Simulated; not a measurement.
The system is armchair WSe2 nanoribbon (N = 6, bare edges).

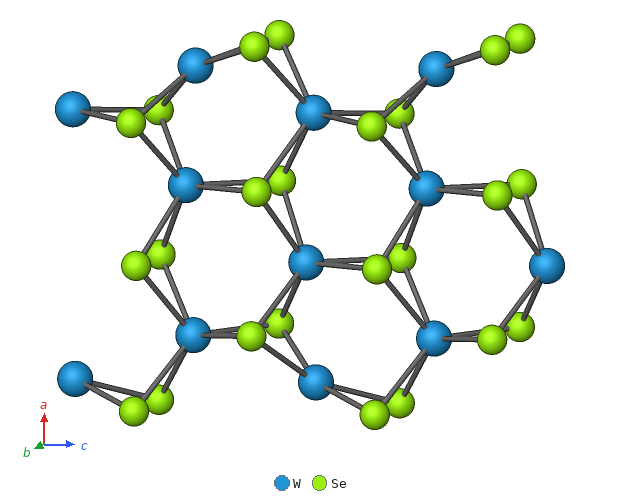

The structure (tungsten blue, selenium green). 1×1×2 cells are drawn.

The cell holds 18 atoms: 6 W and 12 Se. Cell: a = 15.300 Å, b = 10.360 Å, c = 5.684 Å, α = 90.0°, β = 90.0°, γ = 90.0°. Vacuum lies along a and b. The structure's axis is c.

```xyz
18
Lattice="15.3000 0.0000 0.0000 0.0000 10.3600 0.0000 0.0000 0.0000 5.6835" Properties=species:S:1:pos:R:3
W     3.9756    5.1800    0.1714
W     6.7685    5.1800    5.6260
W    10.2634    5.1800    0.1179
Se    3.3777    6.8513    1.8540
Se    3.3777    3.5087    1.8540
Se    6.7680    6.8033    1.8988
Se    6.7680    3.5567    1.8988
Se   10.1181    7.0283    1.8148
Se   10.1181    3.3317    1.8148
W     5.0366    5.1800    2.9597
W     8.5315    5.1800    2.7842
W    11.3244    5.1800    3.0132
Se    5.1819    7.0283    4.6566
Se    5.1819    3.3317    4.6566
Se    8.5320    6.8033    4.7406
Se    8.5320    3.5567    4.7406
Se   11.9223    6.8513    4.6958
Se   11.9223    3.5087    4.6958
```

Level of theory: DFT PBE, plane waves, PAW; bands of a perfect wire. Settings: cutoff 420 eV, 1×1×15 k-mesh, Fermi-Dirac occupations, smearing width 0.05 eV, PAW set soft 2. Spin-orbit coupling is left out.

Q: Give the electronic bands at this level of theory.

The 276 valence electrons fill 138 bands exactly, which allows a gap. The path shows an indirect gap of 0.28 eV (valence top between Γ and Z, conduction bottom at Γ). The least direct gap is 0.30 eV.

The electronic bands at the labelled points (eV, zero at the Fermi level; v1 is the highest filled band, c1 the lowest empty one):

| point | v4 | v3 | v2 | v1 | c1 | c2 | c3 | c4 |
| --- | --- | --- | --- | --- | --- | --- | --- | --- |
| Γ | -0.60 | -0.48 | -0.45 | -0.20 | 0.09 | 0.34 | 0.62 | 0.65 |
| Z | -0.37 | -0.37 | -0.30 | -0.30 | 0.40 | 0.40 | 0.58 | 0.58 |

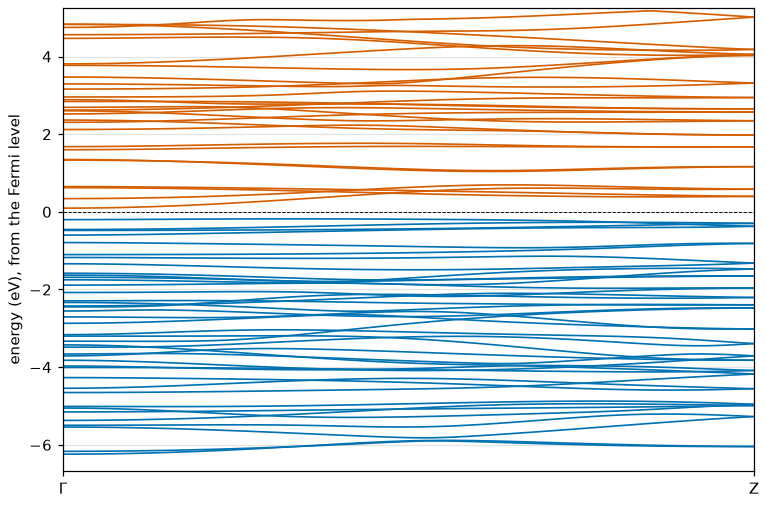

Electronic bands along the path; lines of filled and empty bands in two colours.

Run time: 4.2 min on 8 threads of Arm Neoverse V1, shared host (SCF, bands and DOS, PBE, WSe2, 18 atoms, k-mesh 1×1×15, cutoff 420 eV).

[Logs are printed without paths, hosts, clocks, repeated set-up lines and the standing remarks that a program may print on its own settings, such as how far it seeks lower states.]

[Hosts, paths, dates, database ids (printed as entryN), source tags and the programs' standing remarks are cut or masked in the printed files.]
